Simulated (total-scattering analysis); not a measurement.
# Fcc Cu from 200 to 1860 K: peaks of G(r) and thermal motion

500 atoms of fcc Cu were heated step by step at zero pressure. The method: classical molecular dynamics, EAM Cu-Ni potential (Onat and Durukanoglu, J. Phys.: Condens. Matter 26, 035404 (2014)). On the left stands the X-ray G(r) at four temperatures, each an average over 5.2 ps, on the right the mean square displacement along one direction.

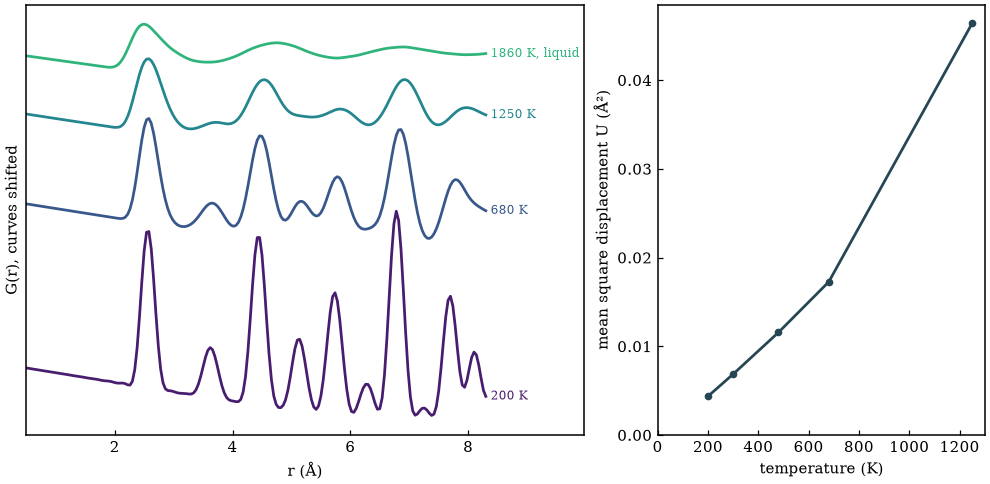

The peaks of G(r) are the distances between atoms; small ripples between them can come from the limited range of Q. Heating makes them wider and lower, since every atom swings further: U of Cu grows from 0.0044 Å² at 200 K to 0.046 Å² at 1250 K. Over that range T rises 6.2-fold and U 10.6-fold, more than in proportion, since the vibrations aren't quite harmonic. The motion is classical, so U goes to zero with the temperature; real atoms keep their zero-point motion. The crystal still holds at 1250 K, and the run at 1860 K is liquid. A periodic crystal has no surface where melting could begin and overheats, so these runs only say that the potential's melting point lies below 1860 K.

Unless a measurement is named, the values are calculated.

The run (LAMMPS, dynamics of 29015 steps in all, Cu, 500 atoms) took 25 s on 1 thread of Arm Neoverse V2, shared host.
